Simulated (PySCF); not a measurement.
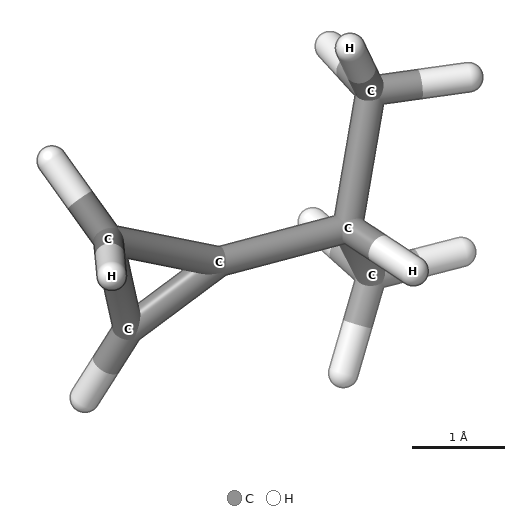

Fig. 1: The input geometry (stick view, seen at a tilt). Bond lengths as drawn: C–C 1.28 to 1.53 Å and C–H 1.06 to 1.13 Å.

**NMR shielding calculation of C₆H₁₀**

- system: C₆H₁₀
- method: GIAO PBE0/pcSseg-1 NMR shielding, non-relativistic, gas phase (PySCF 2.14.0)

The geometry comes from this level: GFN2-xTB, MD frame at 425 fs, 200 K. It belongs to a series of runs on one base structure; here: MD frame at 425 fs, 200 K. Figures and captions count atoms from 1; the log counts them from 0 in places.

### What the program printed
```
coarse grid: 12720 points
cycle   1  E = -234.1533682022  dE =  7.677e-01  |g| = 4.038e-01  |ddm| = 3.446e+00
cycle   2  E = -234.1526909922  dE =  6.772e-04  |g| = 4.194e-01  |ddm| = 8.033e-01
cycle   3  E = -234.1986182876  dE = -4.593e-02  |g| = 2.971e-02  |ddm| = 4.306e-01
cycle   4  E = -234.1986247055  dE = -6.418e-06  |g| = 2.892e-02  |ddm| = 5.389e-02
cycle   5  E = -234.1988218723  dE = -1.972e-04  |g| = 5.637e-03  |ddm| = 3.201e-02
cycle   6  E = -234.1988292803  dE = -7.408e-06  |g| = 1.203e-03  |ddm| = 7.056e-03
final grid: 120968 points
cycle   7  E = -234.2362470024  dE = -3.516e-05  |g| = 7.956e-03  |ddm| = 3.759e-02
cycle   8  E = -234.2362428297  dE =  4.173e-06  |g| = 8.994e-03  |ddm| = 1.616e-02
cycle   9  E = -234.2362636125  dE = -2.078e-05  |g| = 1.018e-03  |ddm| = 8.356e-03
cycle  10  E = -234.2362638478  dE = -2.352e-07  |g| = 2.792e-04  |ddm| = 1.251e-03
cycle  11  E = -234.2362638657  dE = -1.793e-08  |g| = 7.434e-05  |ddm| = 3.404e-04
cycle  12  E = -234.2362638670  dE = -1.275e-09  |g| = 1.833e-05  |ddm| = 8.737e-05
cycle  13  E = -234.2362638671  dE = -7.782e-11  |g| = 3.029e-06  |ddm| = 2.018e-05
```

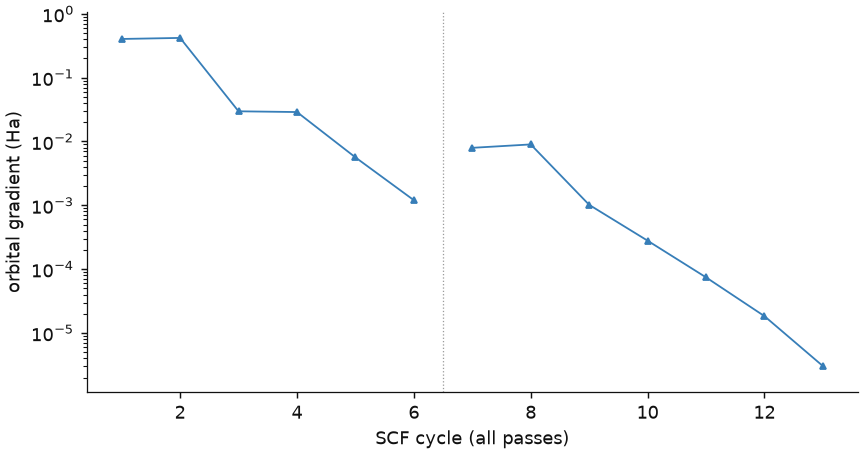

Fig. 2: Convergence of the self-consistent field: orbital gradient against the SCF cycle. The dotted line marks the change from a coarse to the final integration grid. The first 6 cycles use a coarse grid, the final grid takes over at cycle 7, and the field converges after 13 cycles in all.

```
converged SCF energy = -234.2362638671

GIAO shielding tensors (ppm)
atom      isotropic    diamagn.    paramagn.     s11        s22        s33       span
  0 C      160.421     248.537     -88.117    147.993    148.307    184.962     36.969
  1 C      154.903     243.270     -88.367    141.136    160.853    162.719     21.583
  2 C      163.978     244.002     -80.024    144.613    156.580    190.742     46.128
  3 C       49.302     259.973    -210.671    -91.981     91.090    148.797    240.779
  4 C       79.866     255.408    -175.542    -59.650    118.337    180.909    240.559
  5 C      180.636     252.023     -71.388    143.447    153.077    245.383    101.936
  6 H       28.908      30.037      -1.129     24.236     27.539     34.948     10.712
  7 H       30.044      30.724      -0.680     27.527     28.147     34.459      6.932
  8 H       30.643      30.316       0.327     26.379     28.470     37.081     10.703
  9 H       28.406      30.028      -1.621     24.609     25.972     34.637     10.028
 10 H       30.349      28.803       1.547     25.779     27.991     37.278     11.499
 11 H       30.368      27.985       2.382     26.337     28.301     36.465     10.129
 12 H       30.779      28.902       1.877     27.490     28.800     36.046      8.555
 13 H       25.004      33.517      -8.513     20.774     24.872     29.365      8.591
 14 H       31.040      32.059      -1.019     25.875     27.882     39.362     13.487
 15 H       31.233      31.850      -0.617     25.210     27.741     40.747     15.537
```

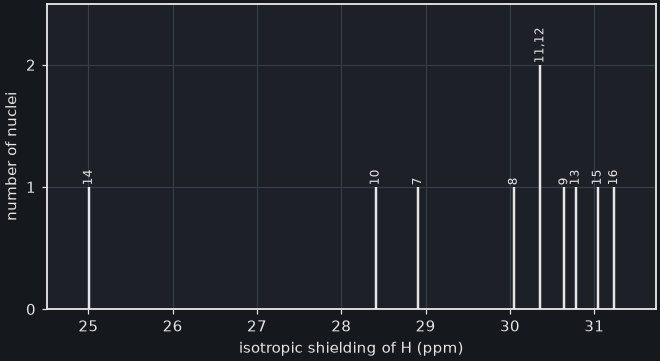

Fig. 3: Isotropic shieldings of the hydrogen nuclei in this fixed geometry, labelled by atom number; shielding grows to the right, so chemical shift grows to the left. The least shielded is H14 (25.0 ppm), the most shielded H16 (31.2 ppm).

This output came from the following input.

### Input file
```
{"job": {"kind": "nmr", "xc": "PBE0", "basis": "pcSseg-1", "pop": false}, "charge": 0, "multiplicity": 1}
C     -1.908600     0.750300    -0.218000
C     -1.174400     0.257400     0.955500
C     -2.025500    -0.714500     1.766400
C      0.115500    -0.350800     0.476000
C      0.937200    -0.448200    -0.494300
C      1.288100    -1.275800     0.737100
H     -1.225100     1.361300    -0.860700
H     -2.224100    -0.148600    -0.818600
H     -2.854100     1.174000     0.046900
H     -0.952500     1.129900     1.638800
H     -1.548100    -1.167000     2.603700
H     -2.879700    -0.146200     2.150200
H     -2.521700    -1.427000     1.085600
H      1.246200    -0.219400    -1.483300
H      1.197300    -2.340900     0.766000
H      2.065100    -0.892600     1.367700
```

The first line tells a small driver script what to run in PySCF; the rest is the geometry in Å.

Command:
```bash
OMP_NUM_THREADS=1 python <driver script> task.json out
```

### Results in brief

```json
{"quantity": "outcome", "value": "converged"}
{"quantity": "total energy", "value": "−234.236264 hartree"}
{"quantity": "HOMO", "value": "−6.98 eV"}
{"quantity": "LUMO", "value": "0.51 eV"}
{"quantity": "dipole moment", "value": "0.88 D"}
{"quantity": "isotropic shielding, C", "value": "49.3 to 180.6 ppm"}
{"quantity": "isotropic shielding, H", "value": "25.0 to 31.2 ppm"}
{"quantity": "hardware", "value": "1 CPU thread, shared host"}
{"quantity": "wall time", "value": "36 s"}
{"quantity": "peak memory", "value": "0.74 GiB"}
```

Hardware used: one thread of Intel Xeon at 2.5 GHz. The machine was shared with other jobs.
